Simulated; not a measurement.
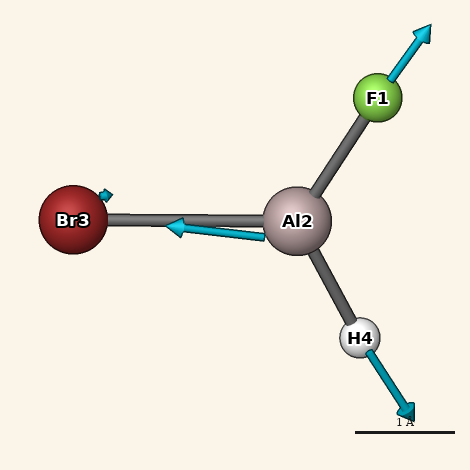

Arrows show the forces on the atoms, 0.5 Å of arrow for 1 eV/Å; forces under a tenth of the largest aren't drawn. Level of theory: PBE-D4/def2-TZVPP.

Question: On which atom is the force largest, and how large is it?

Answer: On Al2: 2.09 eV/Å.

Question: Which bond do the forces act along most?

Answer: Al2–H4, now 1.462 Å: the forces push its atoms apart, so a first step downhill lengthens it.

List the force components in the frame of the picture (x right, y up, z towards the viewer), in eV/Å.

```json
{"atom": "F1", "Fx": "0.83", "Fy": "1.15", "Fz": "0.46"}
{"atom": "Al2", "Fx": "−2.02", "Fy": "0.24", "Fz": "0.46"}
{"atom": "Br3", "Fx": "0.27", "Fy": "0.04", "Fz": "−0.09"}
{"atom": "H4", "Fx": "0.92", "Fy": "−1.42", "Fz": "−0.83"}
```

The PBE-D4/def2-TZVPP run behind this (4 atoms in its input) took 1.2 s of wall time on 2 threads (processor not recorded). The program was a development build.
